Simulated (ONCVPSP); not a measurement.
# An ONCV potential for tellurium, from input to tests

Aim: build the potential from the settings below, then test how well it stands in for the atom: other configurations, scattering, ghost states and the plane-wave cutoff that it needs.

The numbers are computed with ONCVPSP 4.0.1 (PBE, scalar-relativistic, spin-unpolarised reference atom).

### 1 The design

Typed settings, in words:

| Quantity | Value |
| --- | --- |
| element | tellurium (Te, Z = 52) |
| type | optimised norm-conserving Vanderbilt (ONCV) |
| frozen core | [Ar] 3d10 4s2 |
| valence charge | 22 |
| reference configuration | 4p6 4d10 5s2 5p2 (charge +2) |
| partial waves | 5s: rc 1.85 bohr, ncon 4, nbas 7, qcut 3.1 1/bohr, 1 projector; 4p+5p: rc 1.05 bohr, ncon 3, nbas 7, qcut 13.4 1/bohr, 2 projectors; 4d: rc 1.15 bohr, ncon 3, nbas 7, qcut 13.7 1/bohr, 1 projector |
| local potential | polynomial inside 0.95 bohr (lpopt 1, dvloc0 4 Ha) |
| core correction | not asked for |

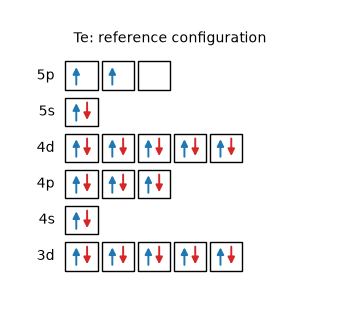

The outer shells as boxes. The arrows follow Hund's rule for the drawing; the calculation itself is spin-unpolarised.

The nodes and maxima of the atom's own shells, from an earlier all-electron run, set the scale for the radii.

All-electron outer shells of the reference configuration (PBE, scalar-relativistic, ld1.x):

```json
{"shell": "3d", "level (eV)": "-579.60", "outermost node (bohr)": "–", "outermost maximum (bohr)": "0.24"}
{"shell": "4s", "level (eV)": "-183.82", "outermost node (bohr)": "0.38", "outermost maximum (bohr)": "0.70"}
{"shell": "4p", "level (eV)": "-133.82", "outermost node (bohr)": "0.38", "outermost maximum (bohr)": "0.74"}
{"shell": "4d", "level (eV)": "-60.99", "outermost node (bohr)": "0.36", "outermost maximum (bohr)": "0.81"}
{"shell": "5s", "level (eV)": "-32.71", "outermost node (bohr)": "0.91", "outermost maximum (bohr)": "1.75"}
{"shell": "5p", "level (eV)": "-22.30", "outermost node (bohr)": "0.99", "outermost maximum (bohr)": "2.04"}
```

### 2 Generation

Input file Te.dat:

```
# ATOM AND REFERENCE CONFIGURATION
# atsym  z   nc   nv     iexc    psfile
  Te 52.00    7    4        4      upf
#
#   n    l    f
    1    0    2.00
    2    0    2.00
    2    1    6.00
    3    0    2.00
    3    1    6.00
    3    2   10.00
    4    0    2.00
    4    1    6.00
    4    2   10.00
    5    0    2.00
    5    1    2.00
#
# PSEUDOPOTENTIAL AND OPTIMIZATION
# lmax
    2
#
#   l,   rc,      ep,       ncon, nbas, qcut
    0    1.85    0.00    4    7    3.10
    1    1.05    0.00    3    7   13.40
    2    1.15    0.00    3    7   13.70
#
# LOCAL POTENTIAL
# lloc, lpopt,  rc(5),   dvloc0
    4    1    0.95    4.00
#
# VANDERBILT-KLEINMAN-BYLANDER PROJECTORs
# l, nproj, debl
    0    1    1.60
    1    2    3.10
    2    1    2.70
#
# MODEL CORE CHARGE
# icmod, fcfact, rcfact
    0    0.00    0.00
#
# LOG DERIVATIVE ANALYSIS
# epsh1, epsh2, depsh
   -6.00    5.00    0.04
#
# OUTPUT GRID
# rlmax, drl
    6.00    0.01
#
# TEST CONFIGURATIONS
# ncnf
    4
# nvcnf
#   n    l    f
    4
    4    1    6.00
    4    2   10.00
    5    0    2.00
    5    1    4.00
#
    4
    4    1    6.00
    4    2   10.00
    5    0    2.00
    5    1    3.00
#
    4
    4    1    6.00
    4    2   10.00
    5    0    2.00
    5    1    1.00
#
    4
    4    1    6.00
    4    2    9.00
    5    0    2.00
    5    1    5.00
#
```

Launch:

```
$ oncvpsp.x < Te.dat > Te.out
```

Output in Te.out (without the consistency checks and plot data):

```text
ONCVPSP  (Optimized Norm-Conservinng Vanderbilt PSeudopotential)
scalar-relativistic version 4.0.1

#   n    l    f        energy (Ha)
    1    0    2.00    -1.1630806E+03
    2    0    2.00    -1.7896724E+02
    2    1    6.00    -1.6072726E+02
    3    0    2.00    -3.6190166E+01
    3    1    6.00    -3.0261581E+01
    3    2   10.00    -2.1299928E+01
    4    0    2.00    -6.7551219E+00
    4    1    6.00    -4.9179157E+00
    4    2   10.00    -2.2412486E+00
    5    0    2.00    -1.2022540E+00
    5    1    2.00    -8.1967105E-01

Reference configufation results
  iterations    22
  all-electron total energy (Ha)   -6.79346532D+03

Begin loop to  construct optimized pseudo wave functions
and semi-local pseudopoentials for all angular momenta

Calculating optimized projector #   1

 for l=   0

    Fraction of norm inside rc  0.454294
    Optimizing pswf for qcut=   3.10 a_B^-1,  ecut=   4.81 Ha
    Residual kinetic energy error=  1.89D-02 Ha

    Energy error per electron        Cutoff
         Ha          eV             Ha
         0.01000     0.27211        5.83
         0.00100     0.02721       26.61
         0.00010     0.00272       34.14
         0.00001     0.00027       39.53

Calculating optimized projector #   1

 for l=   1

    Fraction of norm inside rc  0.806856
    Optimizing pswf for qcut=  13.39 a_B^-1,  ecut=  89.60 Ha
    Residual kinetic energy error=  1.15D-06 Ha

    Energy error per electron        Cutoff
         Ha          eV             Ha
         0.01000     0.27211       48.41
         0.00100     0.02721       62.66
         0.00010     0.00272       73.23
         0.00001     0.00027       81.01

Calculating optimized projector #   2

 for l=   1

    Fraction of norm inside rc  0.048760
    Optimizing pswf for qcut=  13.39 a_B^-1,  ecut=  89.60 Ha
    Residual kinetic energy error=  3.36D-07 Ha

    Energy error per electron        Cutoff
         Ha          eV             Ha
         0.01000     0.27211       32.43
         0.00100     0.02721       54.89
         0.00010     0.00272       68.04
         0.00001     0.00027       78.23

Calculating optimized projector #   1

 for l=   2

    Fraction of norm inside rc  0.728049
    Optimizing pswf for qcut=  13.69 a_B^-1,  ecut=  93.71 Ha
    Residual kinetic energy error=  1.87D-08 Ha

    Energy error per electron        Cutoff
         Ha          eV             Ha
         0.01000     0.27211       42.76
         0.00100     0.02721       54.23
         0.00010     0.00272       64.31
         0.00001     0.00027       73.04

Construct Vanderbilt / Kleinmman-Bylander projectors

B matrix Hermiticity error, ll=   1
   1   2    8.2769E-04

  Orthonormal projector coefficients  1.0145E+01  4.8206E-01

Pseudoatom total energy -212.541500

Diagnostic tests using Vanderbilt-Kleinman-Bylander pseudopotentials
  1 or more projectors used as specified by nproj input data

   l    rcore       rmatch      e in        delta e   norm test  slope test

   0   1.8503737   1.9065550  -1.2022540  -0.0000044   0.9999998   1.0000260

   1   1.0545065   1.0865236  -4.9179157   0.0000266   1.0002615   1.0003181
   1   1.0545065   1.0865236  -0.8196710   0.0000437   1.0002650   1.0001528

   2   1.1535036   1.1885265  -2.2412486  -0.0000286   0.9999945   1.0000262

 Testing for bound ghosts
   n   l    E NL Schr. Eq   E Basis Diag.   E Cutoff

       0                       -7.321586     36.59  WARNING - GHOST(-)
   1   0       -1.202258       -1.201655     36.59

   2   1       -4.917889       -4.917861    200.67
   3   1       -0.819627       -0.552784    200.67

   3   2       -2.241277       -2.240663    138.65

 Testing for highly-localized positive-energy ghosts
       l    <radius>/rc     E Basis Diag.   E Cutoff

Test configuration 0

   n   l     f        eae           eps        diff
   1   0  2.0000-1163.08063762
   2   0  2.0000 -178.96723614
   2   1  6.0000 -160.72726474
   3   0  2.0000  -36.19016583
   3   1  6.0000  -30.26158127
   3   2 10.0000  -21.29992836
   4   0  2.0000   -6.75512185
   4   1  6.0000   -4.91791573   -4.91788911    2.66D-05
   4   2 10.0000   -2.24124864   -2.24127727   -2.86D-05
   5   0  2.0000   -1.20225398   -1.20225841   -4.43D-06
   5   1  2.0000   -0.81967105   -0.81962730    4.37D-05

    Total energies and differences
      AE_ref= -6.79346532D+03  AE_tst= -6.79346532D+03  dif=  0.00D+00
      PS_ref= -2.12541500D+02  PS_tst= -2.12541500D+02  dif= -2.84D-13
      PSP excitation error=  2.84D-13

Test configuration 1

   n   l     f        eae           eps        diff
   1   0  2.0000-1162.35542702
   2   0  2.0000 -178.24669001
   2   1  6.0000 -160.00617970
   3   0  2.0000  -35.47180848
   3   1  6.0000  -29.54318162
   3   2 10.0000  -20.58152409
   4   0  2.0000   -6.04114043
   4   1  6.0000   -4.20445660   -4.20337865    1.08D-03
   4   2 10.0000   -1.53071796   -1.53018336    5.35D-04
   5   0  2.0000   -0.55523108   -0.55565876   -4.28D-04
   5   1  4.0000   -0.21877984   -0.21878401   -4.17D-06

    Total energies and differences
      AE_ref= -6.79346532D+03  AE_tst= -6.79448158D+03  dif= -1.02D+00
      PS_ref= -2.12541500D+02  PS_tst= -2.13558025D+02  dif= -1.02D+00
      PSP excitation error=  2.61D-04

Test configuration 2

   n   l     f        eae           eps        diff
   1   0  2.0000-1162.69189848
   2   0  2.0000 -178.58157394
   2   1  6.0000 -160.34125294
   3   0  2.0000  -35.80595409
   3   1  6.0000  -29.87734254
   3   2 10.0000  -20.91568308
   4   0  2.0000   -6.37386034
   4   1  6.0000   -4.53702394   -4.53646767    5.56D-04
   4   2 10.0000   -1.86233163   -1.86210235    2.29D-04
   5   0  2.0000   -0.86152193   -0.86180949   -2.88D-04
   5   1  3.0000   -0.50283714   -0.50284329   -6.15D-06

    Total energies and differences
      AE_ref= -6.79346532D+03  AE_tst= -6.79412405D+03  dif= -6.59D-01
      PS_ref= -2.12541500D+02  PS_tst= -2.13200394D+02  dif= -6.59D-01
      PSP excitation error=  1.61D-04

Test configuration 3

   n   l     f        eae           eps        diff
   1   0  2.0000-1163.51337061
   2   0  2.0000 -179.39520717
   2   1  6.0000 -161.15576470
   3   0  2.0000  -36.61586663
   3   1  6.0000  -30.68732196
   3   2 10.0000  -21.72568818
   4   0  2.0000   -7.17609758
   4   1  6.0000   -5.33824560   -5.33861369   -3.68D-04
   4   2 10.0000   -2.65840698   -2.65852348   -1.16D-04
   5   0  2.0000   -1.56894548   -1.56846549    4.80D-04
   5   1  1.0000   -1.16154976   -1.16132325    2.27D-04

    Total energies and differences
      AE_ref= -6.79346532D+03  AE_tst= -6.79247682D+03  dif=  9.88D-01
      PS_ref= -2.12541500D+02  PS_tst= -2.11552863D+02  dif=  9.89D-01
      PSP excitation error= -1.42D-04

Test configuration 4

   n   l     f        eae           eps        diff
   1   0  2.0000-1162.67601636
   2   0  2.0000 -178.58670707
   2   1  6.0000 -160.34524593
   3   0  2.0000  -35.79514816
   3   1  6.0000  -29.86657085
   3   2 10.0000  -20.90825384
   4   0  2.0000   -6.31163346
   4   1  6.0000   -4.46274959   -4.46292913   -1.80D-04
   4   2  9.0000   -1.75855568   -1.75838110    1.75D-04
   5   0  2.0000   -0.62288687   -0.61907289    3.81D-03
   5   1  5.0000   -0.25778353   -0.25801639   -2.33D-04

    Total energies and differences
      AE_ref= -6.79346532D+03  AE_tst= -6.79307570D+03  dif=  3.90D-01
      PS_ref= -2.12541500D+02  PS_tst= -2.12152131D+02  dif=  3.89D-01
      PSP excitation error=  2.41D-04
```

It took 2.9 s on 1 thread of Intel Xeon Platinum 8488C, shared host.

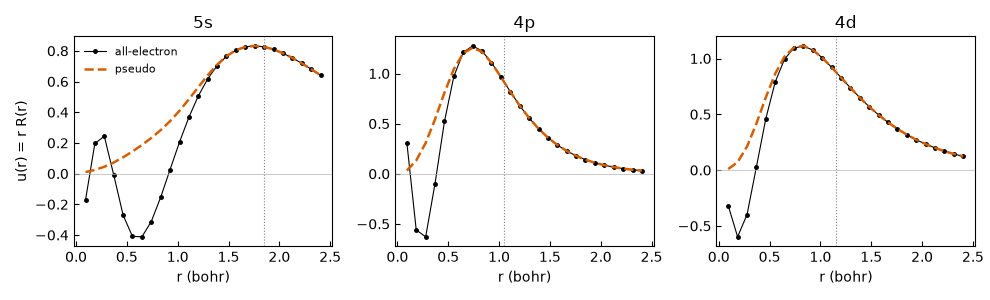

All-electron and pseudo partial waves (5s, 4p, 4d), with the matching radii dotted. The curves join 26 sampled radii, too few to resolve the innermost nodes.

### 3 Transferability, from the output's test configurations

Energies count from the reference configuration 4p6 4d10 5s2 5p2; the error is all-electron less pseudo.

```csv
valence configuration,charge,ΔE all-electron (eV),error AE − PS (meV)
4p6 4d10 5s2 5p4,0,-27.654,+7.1
4p6 4d10 5s2 5p3,+1,-17.925,+4.4
4p6 4d10 5s2 5p1,+3,26.898,-3.9
4p6 4d9 5s2 5p5,0,10.602,+6.6
```

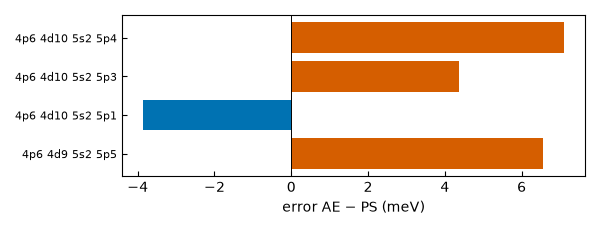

Error of the potential in each test configuration.

### 4 Does it scatter like the atom?

Taken from the files of the generation run. The phase is arctan(r·R′/R) of the radial function R, unwrapped, with energies in Ha. A pole is an energy at which the radial function vanishes at the test radius. The pseudo phase is shifted by a multiple of π to meet the all-electron one at the reference energy. Levels narrower than the energy grid can be missing from the poles. The last column is the largest difference on the grid between −0.5 and +0.5 Ha.

| channel | radius (bohr) | reference (Ha) | poles AE | poles PS | window around the reference with phases within 0.05 rad (Ha) | largest difference near zero (rad) |
| --- | --- | --- | --- | --- | --- | --- |
| s | 1.87 | -1.20 | 1.11 | 0.75, 4.50 | below 1.0 | 0.027 |
| p | 1.07 | -0.82 | -2.12 | -2.12 | the whole range | 0.000 |
| d | 1.17 | -2.24 | 0.12 | 0.11 | the whole range | 0.001 |

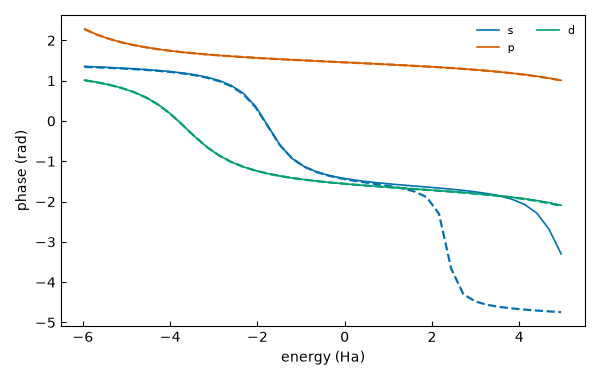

Phases by channel: all-electron solid, pseudo dashed.

### 5 Plane-wave cutoff and ghosts

Read off the output, the cutoffs (Ha) at which the residual kinetic energy of the hardest occupied pseudo-wave falls to 1 and 0.1 mHa per electron: 63 Ha and 73 Ha.

The program's own ghost test: GHOST(-) flagged for s at -199.2 eV; no localised positive-energy state flagged.

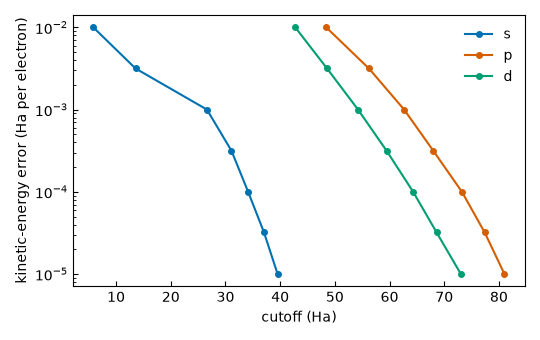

Convergence profile of the first projector's wave in each channel.

### 6 What came out

```
                                                quantity                           value
  cutoffs for 1 and 0.1 mHa per electron, occupied waves                 63 Ha and 73 Ha
                                            bound ghosts                 s at -199.23 eV
                                          GHOST(+) flags              none at low energy
                            largest test error (AE − PS)  +7.1 meV, for 4p6 4d10 5s2 5p4
largest phase difference near zero energy, channels read                       0.027 rad
```

In words: It has a bound ghost (s), a state that the atom doesn't have, and that rules the file out. By total energies transferability is good: the largest error is 7.1 meV on 27.7 eV, for 4p6 4d10 5s2 5p4. Atomic tests can pass in spite of a ghost, since they solve only for the levels asked. By its cutoff, 63 Ha for the looser tolerance, it is hard. Near zero energy the phases of the channels with partial waves agree within 0.027 rad. These are tests on the free atom; a crystal test is still owed.
